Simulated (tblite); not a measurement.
**Geometry relaxation of C₇H₁₃NSi**

The run: geometry relaxation of C₇H₁₃NSi. Method and program: GFN2-xTB geometry optimisation, gas phase (tblite 0.8.0).

It belongs to a series of runs on one base structure; here: constitutional isomer.

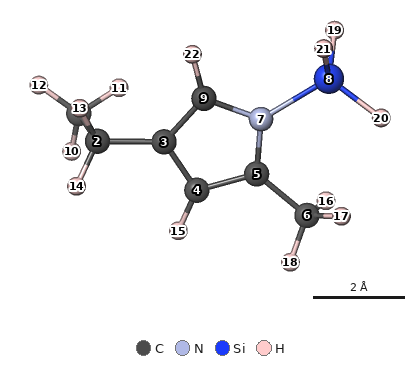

Fig. 1: The structure as given in the input (ball-and-stick view, seen at a tilt; atoms are numbered from 1 in the order of the input).

**Input file**
```
{"job": {"kind": "relax", "xc": "GFN2-xTB", "basis": "xTB"}, "charge": 0, "multiplicity": 1}
C      3.130000     0.147900     0.558100
C      2.377400     0.527000    -0.734600
C      0.949100     0.280200    -0.438300
C      0.334700    -0.928600    -0.691300
C     -0.980100    -0.762400    -0.291000
C     -1.984100    -1.875900    -0.409700
N     -1.187300     0.491800     0.151500
Si    -2.728300     1.192300     0.770000
C      0.003400     1.151300     0.074200
H      3.439500    -0.911500     0.455000
H      2.363200     0.204000     1.367300
H      3.968100     0.842500     0.707700
H      2.588400     1.620100    -0.846700
H      2.781100    -0.076200    -1.570300
H      0.817400    -1.806300    -1.084200
H     -2.138600    -2.357600     0.598600
H     -2.920800    -1.489000    -0.823500
H     -1.608300    -2.699500    -1.062300
H     -2.574500     1.303500     2.234400
H     -3.876500     0.387800     0.396600
H     -2.927000     2.573000     0.267800
H      0.162800     2.205100     0.369900
```

The first line tells a small driver script what to run in tblite; the rest is the geometry in Å.

Launched with:
```bash
OMP_NUM_THREADS=1 python <driver script> task.json out
```

**Output**
```
step      E/eV     max force
  0    -715.23817    2.558
  1    -715.47515    0.770
  2    -715.55014    0.557
  3    -715.61306    0.454
  4    -715.64767    0.474
  5    -715.68129    0.341
  6    -715.69792    0.248
  7    -715.71094    0.230
  8    -715.72070    0.226
  9    -715.72907    0.199
 10    -715.73717    0.205
 11    -715.74583    0.211
 12    -715.75414    0.242
 13    -715.76077    0.184
 14    -715.76568    0.153
 15    -715.77010    0.154
 16    -715.77446    0.146
 17    -715.77835    0.172
 18    -715.78201    0.156
 19    -715.78613    0.133
 20    -715.79101    0.184
 21    -715.79588    0.170
 22    -715.79964    0.126
 23    -715.80262    0.122
 24    -715.80550    0.138
 25    -715.80814    0.134
 26    -715.81063    0.139
 27    -715.81317    0.122
 28    -715.81559    0.118
 29    -715.81758    0.113
 30    -715.81914    0.102
 31    -715.82062    0.082
 32    -715.82228    0.092
 33    -715.82393    0.097
 34    -715.82542    0.089
 35    -715.82692    0.103
 36    -715.82885    0.112
 37    -715.83128    0.168
 38    -715.83378    0.155
 39    -715.83590    0.095
 40    -715.83774    0.094
 41    -715.83927    0.139
 42    -715.84096    0.194
 43    -715.84276    0.124
 44    -715.84505    0.079
 45    -715.84616    0.076
 46    -715.84793    0.069
 47    -715.84886    0.075
 48    -715.84986    0.074
 49    -715.85080    0.075
 50    -715.85168    0.073
 51    -715.85250    0.067
 52    -715.85326    0.074
 53    -715.85391    0.040
 54    -715.85428    0.038
 55    -715.85449    0.027
 56    -715.85469    0.030
 57    -715.85494    0.036
 58    -715.85523    0.047
 59    -715.85551    0.045
 60    -715.85580    0.039
 61    -715.85613    0.043
 62    -715.85645    0.035
 63    -715.85668    0.030
 64    -715.85684    0.028
 65    -715.85701    0.027
 66    -715.85723    0.025
 67    -715.85743    0.022
 68    -715.85757    0.019
 69    -715.85768    0.021
 70    -715.85781    0.024
 71    -715.85797    0.025
 72    -715.85813    0.023
 73    -715.85826    0.027
 74    -715.85837    0.026
 75    -715.85849    0.026
 76    -715.85864    0.026
 77    -715.85880    0.024
 78    -715.85896    0.029
 79    -715.85915    0.029
 80    -715.85938    0.036
 81    -715.85962    0.035
 82    -715.85985    0.032
 83    -715.86007    0.032
 84    -715.86032    0.036
 85    -715.86067    0.050
 86    -715.86115    0.066
 87    -715.86168    0.065
 88    -715.86218    0.050
 89    -715.86264    0.049
 90    -715.86300    0.046
 91    -715.86312    0.119
 92    -715.86363    0.050
 93    -715.86397    0.033
 94    -715.86441    0.045
 95    -715.86470    0.047
 96    -715.86512    0.041
 97    -715.86570    0.043
 98    -715.86648    0.047
 99    -715.86709    0.071
100    -715.86686    0.108
101    -715.86826    0.041
102    -715.86865    0.037
103    -715.86939    0.042
104    -715.86969    0.039
105    -715.87026    0.047
106    -715.87066    0.043
107    -715.87112    0.044
108    -715.87150    0.048
109    -715.87186    0.044
110    -715.87221    0.043
111    -715.87260    0.048
112    -715.87298    0.046
113    -715.87331    0.057
114    -715.87367    0.037
115    -715.87412    0.035
116    -715.87456    0.039
117    -715.87518    0.046
118    -715.87557    0.044
119    -715.87581    0.029
120    -715.87597    0.035
121    -715.87616    0.033
122    -715.87645    0.045
123    -715.87676    0.056
124    -715.87711    0.050
125    -715.87743    0.036
126    -715.87766    0.039
127    -715.87786    0.039
128    -715.87809    0.052
129    -715.87838    0.053
130    -715.87867    0.036
131    -715.87891    0.030
132    -715.87911    0.030
133    -715.87933    0.046
134    -715.87956    0.043
135    -715.87976    0.033
136    -715.87990    0.030
137    -715.88001    0.025
138    -715.88014    0.034
139    -715.88028    0.028
140    -715.88044    0.027
141    -715.88060    0.033
142    -715.88080    0.039
143    -715.88104    0.046
144    -715.88130    0.037
145    -715.88146    0.027
146    -715.88154    0.028
147    -715.88164    0.019
148    -715.88172    0.024
149    -715.88184    0.031
150    -715.88196    0.034
151    -715.88209    0.031
152    -715.88222    0.026
153    -715.88233    0.020
154    -715.88245    0.018
155    -715.88256    0.026
156    -715.88266    0.023
157    -715.88276    0.022
158    -715.88286    0.021
159    -715.88296    0.022
160    -715.88305    0.023
161    -715.88314    0.034
162    -715.88326    0.021
163    -715.88345    0.019
164    -715.88355    0.022
165    -715.88372    0.026
166    -715.88383    0.024
167    -715.88393    0.020
168    -715.88402    0.017
169    -715.88408    0.018
170    -715.88413    0.016
171    -715.88417    0.012
172    -715.88421    0.011
173    -715.88423    0.009
```

**Trajectory as extended XYZ (Å, eV, eV/Å), 5 of the 174 frames kept, from step=0 to step=173**
```
22
Properties=species:S:1:pos:R:3:forces:R:3 step=0 energy=-715.23817
C     3.1300    0.1479    0.5581   -0.3880  -0.6010   0.0690
C     2.3774    0.5270   -0.7346    0.9570   1.0150   0.6460
C     0.9491    0.2802   -0.4383    0.2160   1.5900  -0.5690
C     0.3347   -0.9286   -0.6913   -1.2260  -0.4380   0.3470
C    -0.9801   -0.7624   -0.2910    0.4000  -2.2960  -1.0550
C    -1.9841   -1.8759   -0.4097   -0.0220  -0.4210   0.6200
N    -1.1873    0.4918    0.1515   -1.5480   0.8270   0.6560
Si   -2.7283    1.1923    0.7700    0.8980   0.2900   0.0830
C     0.0034    1.1513    0.0742    1.2920   0.5780  -0.2050
H     3.4395   -0.9115    0.4550    0.1600   0.7310   0.4340
H     2.3632    0.2040    1.3673    1.0830   0.0850  -0.2310
H     3.9681    0.8425    0.7077   -0.2420  -0.6550   0.2630
H     2.5884    1.6201   -0.8467   -0.3870  -0.7770  -0.5470
H     2.7811   -0.0762   -1.5703   -0.4690   0.5940   0.2430
H     0.8174   -1.8063   -1.0842   -0.2560   0.0690   0.0520
H    -2.1386   -2.3576    0.5986   -0.1940   0.5680  -0.8780
H    -2.9208   -1.4890   -0.8235    0.0850  -0.3240   0.2580
H    -1.6083   -2.6995   -1.0623   -0.1680   0.8630   0.3690
H    -2.5745    1.3035    2.2344   -0.0150  -0.1410  -0.1780
H    -3.8765    0.3878    0.3966    0.0290  -0.1890  -0.0790
H    -2.9270    2.5730    0.2678    0.2150  -0.3530  -0.0680
H     0.1628    2.2051    0.3699   -0.4210  -1.0140  -0.2270
22
Properties=species:S:1:pos:R:3:forces:R:3 step=43 energy=-715.84276
C     3.1959    0.1632    0.5551    0.0770  -0.0090   0.0650
C     2.3669    0.6552   -0.6311    0.1210   0.0110   0.0270
C     0.9332    0.2884   -0.4541    0.0490   0.0290  -0.0500
C     0.3163   -0.9699   -0.6903    0.0200   0.0190   0.0290
C    -0.9994   -0.8550   -0.3493   -0.0160  -0.0160   0.0030
C    -2.0673   -1.8889   -0.4127   -0.0140  -0.0340   0.0030
N    -1.2346    0.4265    0.0932   -0.0230  -0.0250  -0.0240
Si   -2.6643    1.1534    0.7702   -0.0420   0.0280   0.0350
C    -0.0405    1.1056    0.0268   -0.0050  -0.0140  -0.0320
H     3.1787   -0.9240    0.6012    0.0240   0.0330   0.0130
H     2.7895    0.5517    1.4877   -0.0210  -0.0130  -0.0340
H     4.2284    0.4994    0.4714   -0.0090  -0.0600  -0.0350
H     2.4507    1.7418   -0.6997   -0.0110   0.0260  -0.0070
H     2.7653    0.2287   -1.5540   -0.0340  -0.0530  -0.0110
H     0.7986   -1.8551   -1.0601   -0.0010   0.0430  -0.0280
H    -2.3950   -2.1831    0.5855    0.0060   0.0320   0.0040
H    -2.9369   -1.5260   -0.9598    0.0290  -0.0070  -0.0130
H    -1.6793   -2.7695   -0.9188   -0.0130  -0.0060   0.0020
H    -2.4976    1.1655    2.2257   -0.0650   0.0060   0.0270
H    -3.8182    0.3645    0.3569   -0.0240   0.0040   0.0110
H    -2.7221    2.5129    0.2329   -0.0180  -0.0090   0.0120
H     0.0212    2.1344    0.3223   -0.0290   0.0150   0.0040
22
Properties=species:S:1:pos:R:3:forces:R:3 step=86 energy=-715.86115
C     3.2221    0.1485    0.5279    0.0000  -0.0250   0.0010
C     2.3802    0.6614   -0.6421    0.0030  -0.0010  -0.0020
C     0.9380    0.3255   -0.4474    0.0070  -0.0140   0.0060
C     0.3252   -0.9352   -0.6854   -0.0020  -0.0160   0.0170
C    -0.9865   -0.8378   -0.3273   -0.0100  -0.0130  -0.0100
C    -2.0535   -1.8744   -0.3859   -0.0200  -0.0050  -0.0010
N    -1.2302    0.4408    0.1234    0.0030  -0.0110  -0.0110
Si   -2.7021    1.1192    0.7705   -0.0080  -0.0060   0.0020
C    -0.0405    1.1313    0.0472    0.0090  -0.0020  -0.0010
H     3.1082   -0.9284    0.6301   -0.0040  -0.0060  -0.0120
H     2.9015    0.6119    1.4584    0.0040   0.0180  -0.0110
H     4.2751    0.3706    0.3692    0.0060   0.0200   0.0080
H     2.4911    1.7446   -0.7257    0.0130   0.0070   0.0120
H     2.7447    0.2100   -1.5682   -0.0300  -0.0110  -0.0010
H     0.8108   -1.8075   -1.0791    0.0050   0.0030  -0.0040
H    -2.5071   -2.0231    0.5951    0.0140   0.0030  -0.0250
H    -2.8412   -1.5802   -1.0822    0.0340  -0.0390   0.0220
H    -1.6298   -2.8199   -0.7200   -0.0030   0.0650   0.0080
H    -2.6782    1.0141    2.2326    0.0000  -0.0190   0.0000
H    -3.8226    0.3726    0.2066   -0.0080   0.0270   0.0020
H    -2.7273    2.5176    0.3490    0.0080   0.0130  -0.0030
H     0.0114    2.1580    0.3525   -0.0190   0.0120   0.0000
22
Properties=species:S:1:pos:R:3:forces:R:3 step=130 energy=-715.87867
C     3.2578    0.1491    0.4620   -0.0020  -0.0150   0.0060
C     2.3731    0.6727   -0.6698   -0.0030   0.0090   0.0010
C     0.9381    0.3312   -0.4366   -0.0090   0.0050   0.0010
C     0.3369   -0.9454   -0.6115    0.0030   0.0030   0.0050
C    -0.9758   -0.8386   -0.2603    0.0030  -0.0020   0.0050
C    -2.0455   -1.8718   -0.2893   -0.0060   0.0090  -0.0100
N    -1.2300    0.4570    0.1301    0.0050  -0.0110   0.0050
Si   -2.7379    1.0992    0.7287   -0.0020  -0.0050  -0.0360
C    -0.0467    1.1532    0.0185   -0.0020  -0.0010   0.0010
H     3.1735   -0.9320    0.5421    0.0040  -0.0130  -0.0190
H     2.9492    0.5823    1.4112    0.0180   0.0180  -0.0090
H     4.2991    0.4061    0.2791    0.0010  -0.0080   0.0250
H     2.4813    1.7569   -0.7367   -0.0150   0.0250  -0.0100
H     2.7034    0.2398   -1.6178   -0.0010  -0.0170   0.0130
H     0.8300   -1.8326   -0.9607   -0.0020   0.0110  -0.0030
H    -2.6419   -1.8430    0.6211   -0.0020  -0.0050   0.0190
H    -2.7132   -1.7087   -1.1368   -0.0150  -0.0130   0.0100
H    -1.6007   -2.8587   -0.3865    0.0070  -0.0040  -0.0180
H    -3.0277    0.4957    2.0319    0.0000  -0.0020   0.0200
H    -3.7931    0.7736   -0.2321    0.0090   0.0100  -0.0040
H    -2.5335    2.5396    0.8395    0.0060  -0.0050   0.0010
H    -0.0068    2.1939    0.2731    0.0040   0.0100  -0.0010
22
Properties=species:S:1:pos:R:3:forces:R:3 step=173 energy=-715.88423
C     3.2549    0.1494    0.4618    0.0020  -0.0030   0.0040
C     2.3738    0.6755   -0.6723    0.0050   0.0000   0.0000
C     0.9385    0.3353   -0.4381    0.0010   0.0020   0.0010
C     0.3428   -0.9459   -0.5980    0.0010  -0.0010   0.0000
C    -0.9700   -0.8416   -0.2475   -0.0010   0.0000   0.0010
C    -2.0310   -1.8839   -0.2363   -0.0020  -0.0030   0.0010
N    -1.2285    0.4570    0.1302   -0.0050   0.0030  -0.0020
Si   -2.7527    1.1074    0.6734   -0.0090   0.0000   0.0000
C    -0.0492    1.1582    0.0079   -0.0010   0.0010   0.0020
H     3.1548   -0.9303    0.5467    0.0030   0.0010   0.0000
H     2.9559    0.5951    1.4080   -0.0010   0.0010   0.0010
H     4.3006    0.3886    0.2796   -0.0040   0.0020  -0.0040
H     2.4826    1.7597   -0.7456   -0.0020   0.0030   0.0010
H     2.7036    0.2351   -1.6167    0.0000  -0.0040  -0.0020
H     0.8403   -1.8333   -0.9391    0.0020  -0.0050  -0.0030
H    -2.4344   -2.0181    0.7676   -0.0040   0.0020   0.0020
H    -2.8543   -1.6094   -0.8960    0.0000  -0.0010   0.0000
H    -1.6163   -2.8306   -0.5729    0.0030   0.0030  -0.0020
H    -3.1598    0.3965    1.8879   -0.0020  -0.0010  -0.0040
H    -3.7459    0.9323   -0.3890    0.0050  -0.0030   0.0040
H    -2.5016    2.5195    0.9409    0.0070   0.0000  -0.0010
H    -0.0145    2.2030    0.2467    0.0010   0.0030   0.0030
```

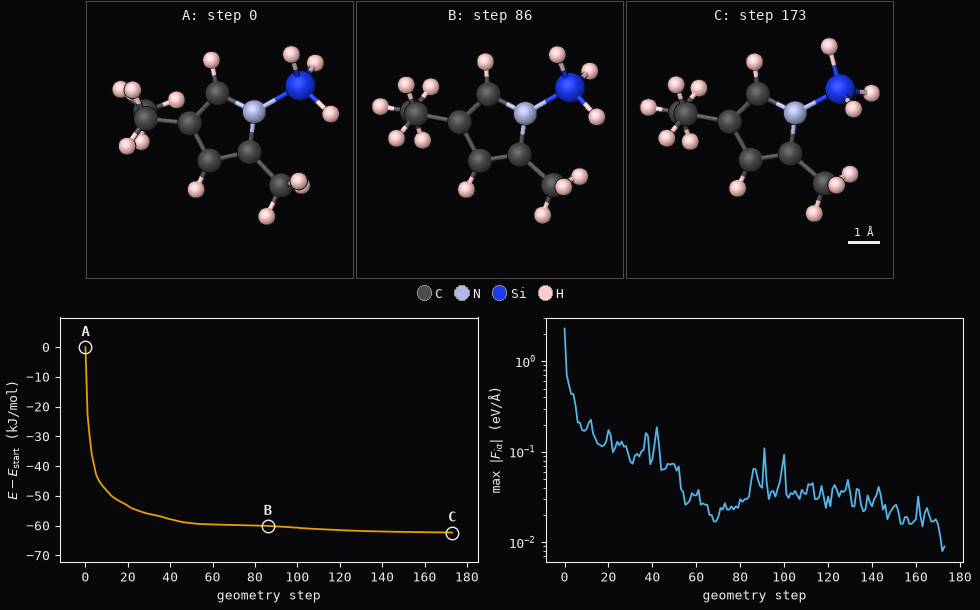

Fig. 2: Frames of the relaxation (ball-and-stick view, seen at a tilt) above the curves, on which the letters mark them (steps are counted from 0).

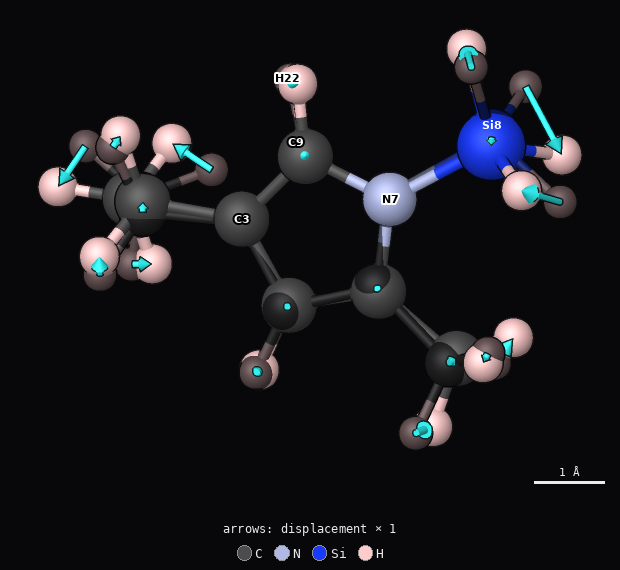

Fig. 3: Start (faint) and end (solid) with the displacements as teal arrows, at true length (ball-and-stick view, seen at a tilt). The two geometries are laid on each other by the best rigid fit. The largest move after the best rigid fit is that of H19, 1.13 Å. By element the largest moves are H 1.13 Å, C 0.18 Å, Si 0.13 Å, N 0.06 Å. Among the contacts that change: N7–Si8 1.802 → 1.744 Å, C3–C4 1.379 → 1.422 Å, C6–H16 1.128 → 1.090 Å, C9–H22 1.106 → 1.072 Å. Among the angles that change: C4–C5–C6 121.5° → 129.5°, C6–C5–N7 127.8° → 121.7°, C1–C2–H13 103.4° → 109.5°. Over 173 geometry steps the energy falls by 62.3 kJ/mol. The largest force component goes from 2.3 to 0.009 eV/Å. (Atoms are counted from 1 in the order of the input.)

**Results in brief**

```csv
quantity,value
outcome,converged
total energy,−715.8842 eV
hardware,"1 CPU thread, shared host"
wall time,3.7 s
peak memory,0.18 GiB
```

Hardware: one thread of Intel Xeon at 2.5 GHz. The machine was shared with other jobs.
